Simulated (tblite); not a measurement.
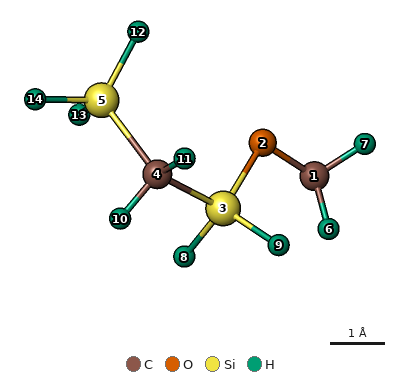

Starting structure of C2H9OSi2 (multiplicity 2). A ball-and-stick model, seen at a tilt.

The calculation used GFN2-xTB geometry optimisation, gas phase in tblite.

```xyz
14

C    -2.6180   -0.6097    0.4556
O    -1.2938   -0.2943    0.7461
Si   -0.6867    0.5499   -0.6193
C     1.0321    1.1939   -0.3838
Si    2.1351   -0.0257    0.5226
H    -2.9927    0.0725   -0.3588
H    -3.2862   -0.4588    1.3453
H    -0.6400   -0.3818   -1.7620
H    -1.5502    1.7020   -0.8669
H     1.4672    1.3069   -1.3937
H     0.9981    2.1758    0.1158
H     1.9689    0.1075    1.9733
H     1.9364   -1.3987    0.0546
H     3.5292    0.3401    0.1492
```

Where does the relaxation end?

Answer. The atom that moves furthest after the best rigid fit is H7 (0.81 Å). By element the largest moves are H 0.81 Å, O 0.53 Å, C 0.43 Å, Si 0.37 Å. Near-neighbour distances that change, for instance: O2–Si3 1.716 → 1.633 Å, C1–O2 1.392 → 1.332 Å, C1–H6 1.127 → 1.073 Å, C1–H7 1.123 → 1.072 Å. Bond angles that change, for instance: C1–O2–Si3 106.4° → 133.2°, H6–C1–H7 107.1° → 122.5°, O2–C1–H6 109.3° → 120.7°. Over 91 geometry steps the energy falls by 19.2 kcal/mol.

Final geometry:

```xyz
14

C    -2.5078   -0.3452    0.7722
O    -1.3146    0.1462    0.4438
Si   -0.6893    0.7231   -0.9503
C     1.0720    1.1938   -0.4563
Si    2.0206   -0.1023    0.5610
H    -3.2682   -0.4807    0.0280
H    -2.6392   -0.6503    1.7910
H    -0.7322   -0.3144   -1.9882
H    -1.4787    1.8705   -1.4224
H     1.6216    1.4058   -1.3725
H     1.0549    2.1289    0.1036
H     1.4102   -0.2792    1.8785
H     2.0485   -1.3813   -0.1542
H     3.4015    0.3647    0.7438
```

The end point in the same view:

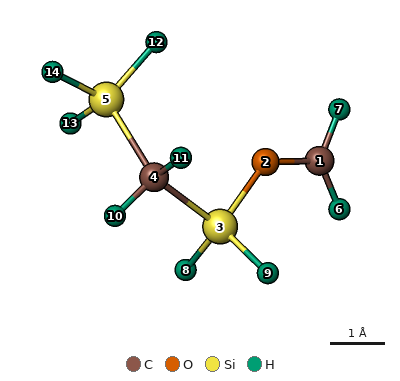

Timing: the GFN2-xTB geometry optimisation behind this (14 atoms in its input) took 0.68 s of wall time on one thread of Arm Neoverse V1, with a peak memory of 0.17 GiB. The host was shared with other jobs.
